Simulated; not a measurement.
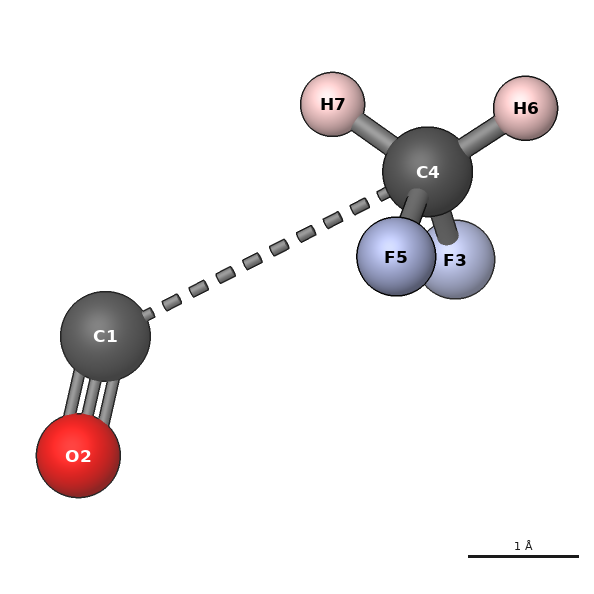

Two molecules or ions; the broken line marks their closest contact (measured against van der Waals radii). The geometry was computed by an optimisation with PBE0-D4/def2-TZVP. No frequency run is at hand to confirm it as a minimum. Program: an electronic-structure code.

Q: Which two species are they?

A: CO and CH2F2 (`FCF.[C-]#[O+]`).

Q: How long is the contact?

A: C1···C4 is 3.40 Å.

Give the counterpoise-corrected interaction energy (kJ/mol, monomers kept as in the pair) with CCSD(T)/CBS (MP2 limit from def2-TZVPPD and def2-QZVPPD plus CCSD(T) − MP2); B2PLYP (frozen core)/def2-TZVPPD; PBE-D4/def2-TZVPPD; SPW92 (LDA)/def2-SVP.

| level | interaction energy (kJ/mol) |
| --- | --- |
| CCSD(T)/CBS (MP2 limit from def2-TZVPPD and def2-QZVPPD plus CCSD(T) − MP2) | −5.0 |
| B2PLYP (frozen core)/def2-TZVPPD | −2.5 |
| PBE-D4/def2-TZVPPD | −5.6 |
| SPW92 (LDA)/def2-SVP | −7.9 |

Timing: 9 of the runs behind this (inputs of 2 to 7 atoms) needed 0.25 to 3.6 s of wall time each (median 1 s), on 4 threads of Arm Neoverse V1. The hosts were shared, and the program was a development build.
